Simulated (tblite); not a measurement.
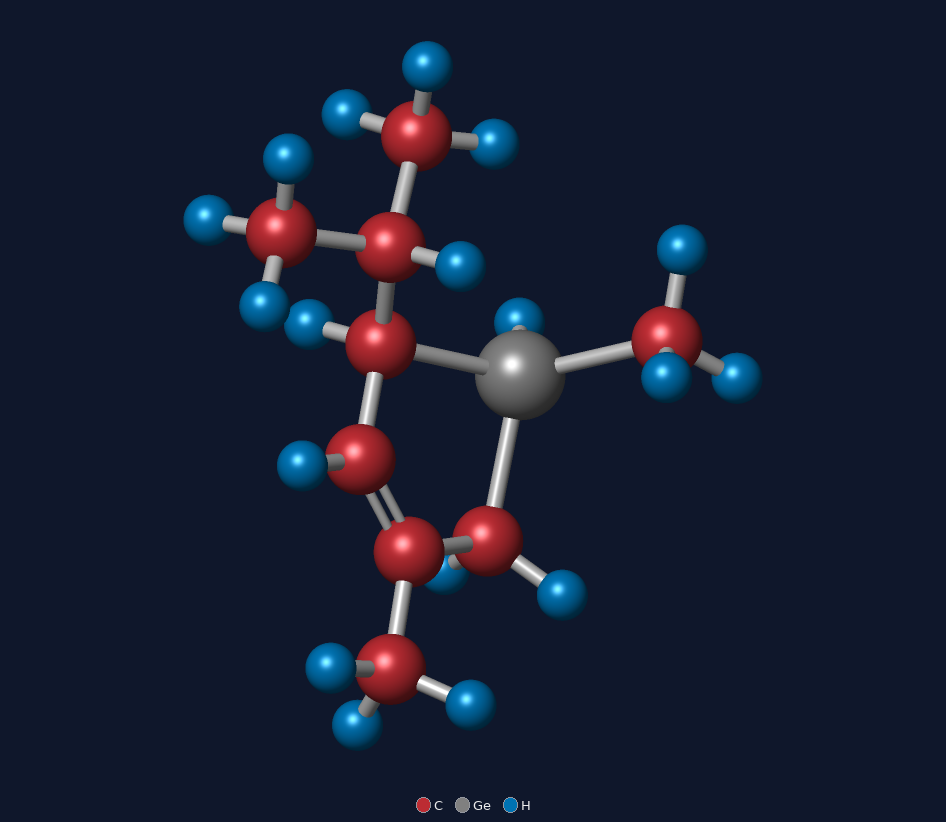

Simulated data, not a measurement (program: tblite).

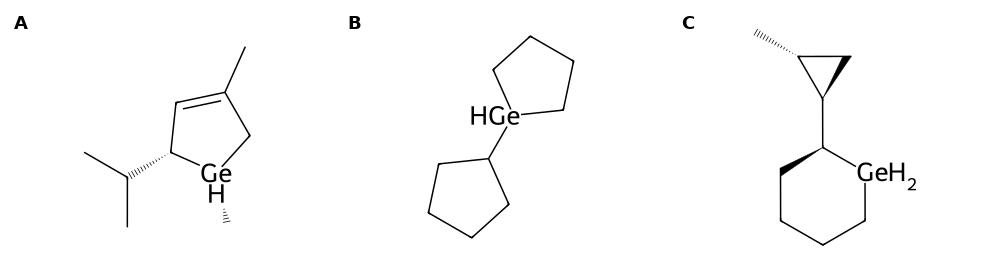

### Which structural formula matches the 3D model?

A, `CC1=C[C@@H](C(C)C)[Ge@@H]([CH3])[CH2]1`.

Time and hardware: 3 timed runs behind this (inputs of 28 atoms) needed 3.3 to 4.2 s of wall time each, on one thread of AMD EPYC. The hosts were shared with other jobs, which can slow a run.
